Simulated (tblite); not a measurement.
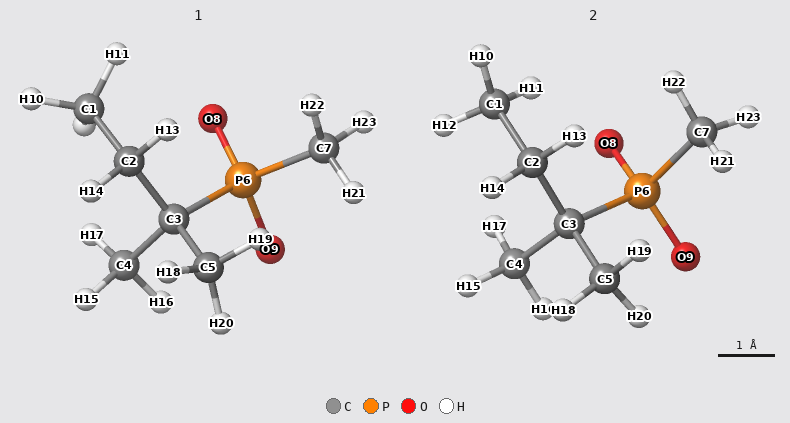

Two geometries of C6H14O2P (charge −1), drawn at one scale. One is the start of a relaxation, the other its converged end. Style: ball-and-stick. Shown face on.

Computed with GFN2-xTB geometry optimisation, gas phase (tblite 0.8.0). 

Which one is relaxed?

Structure 2 is the relaxed one. H10 moves most after the best rigid fit: 1.30 Å. By element the largest moves are H 1.30 Å, O 0.60 Å, C 0.43 Å, P 0.26 Å. Among the contacts that change: P6–O9 1.694 → 1.491 Å, C3–P6 1.810 → 1.899 Å, P6–C7 1.800 → 1.873 Å, C1–C2 1.476 → 1.523 Å. Among the angles between lasting bonds that change: C3–P6–C7 113.5° → 101.8°, O8–P6–O9 108.1° → 118.1°, H10–C1–H11 103.9° → 109.5°. Groups turn about C1–C2 by about 60°, C3–C5 by about 35°, C3–P6 by about 25°. Over 150 geometry steps the energy falls by 1.631 eV.
